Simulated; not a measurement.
# In2Se2 monolayer: dipole of the cell against applied field, fitted and tested on a withheld row

System: In2Se2 monolayer, 2 Se and 2 In in the cell. Cell as run: a = 3.950, b = 3.950, c = 23.355 Å, angles 90.0, 90.0, 120.0°, 4 atoms. From the study “In2Se2 monolayer in a perpendicular field”.

Method: plane-wave DFT, PBEsol-D3(BJ), built-in PAW; response to a field along the normal, atoms held. Semilocal functionals give gaps that are too small, and excitons are not included. The field series itself is without spin-orbit coupling.

Results; the value marked ? is withheld:

| applied field (V/Å) | dipole of the cell (e·Å) |
| --- | --- |
| -0.3 | -0.1624 |
| -0.1 | ? |
| 0 | 0.0000 |
| 0.1 | 0.0541 |
| 0.5 | 0.2709 |

Q: What dipole of the cell should the row at applied field = -0.1 V/Å hold? Fit a suitable law to the other rows.

**Law.** In a weak field the induced dipole is proportional to the field, so the points should lie on a straight line whose intercept is the permanent dipole. In symbols, p = c0 + c1 F, with dipole of the cell in e·Å.

**Fit.** Least squares on 4 rows: the means are 0.075 for F and 0.04065 for the value; the sums about the means are Sxx = 0.3275 and Sxy = 0.177385. So c1 = Sxy/Sxx = 0.541634 and c0 = 0.04065 − c1 × 0.075 = 2.7481e-5.

| applied field (V/Å) | computed | fit | computed − fit |
| --- | --- | --- | --- |
| -0.3 | -0.1624 | -0.16246 | 0.00006 |
| 0 | 0.0000 | 0.00003 | -0.00003 |
| 0.1 | 0.0541 | 0.05419 | -0.00009 |
| 0.5 | 0.2709 | 0.27084 | 0.00006 |

The slope, 0.542 e Å²/V, is the response of the cell; times 14.40 eV Å it is a polarisability volume α of 7.8 Å³. Over the cell's area of 13.51 Å², 4πα/A = 7.25 Å, which in a slab model is d (1 − 1/ε).

**Prediction.** At applied field = -0.1 V/Å the law predicts -0.05414 e·Å. The computed value is -0.0541 e·Å, within one unit of its last digit of the prediction. The row lies between fitted rows, so this is an interpolation. The miss is of the size of the rounding of the printed values.

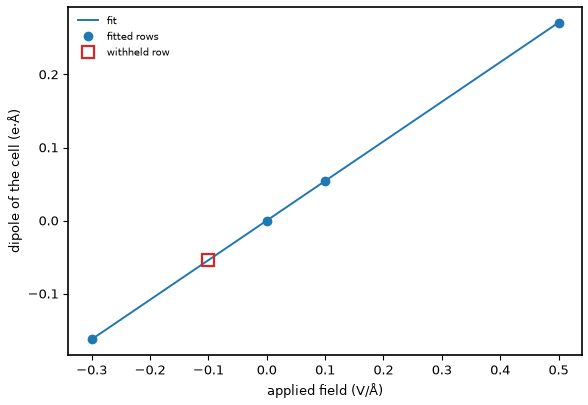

The rows, the fitted law and the withheld row.

Wall times in the study that this comes from, which may hold more runs than are used here (PBEsol-D3(BJ), InSe, 4 atoms, k-mesh 12×12×1, cutoff 420 eV), all on 4 threads of Arm Neoverse V2, shared host:

| run | runs | wall time |
| --- | --- | --- |
| SCF, bands and DOS | 2 | 17 to 19 s each |
| SCF and bands | 3 | 11 to 12 s each |

[Hosts, paths, dates, database ids (printed as entryN), source tags and the programs' standing remarks are cut or masked in the printed files.]

[Maps of the electrostatic potential energy from the program leave out the sawtooth potential of an applied field or a dipole correction, so their vacuum need not be flat; planar profiles and work functions include it.]
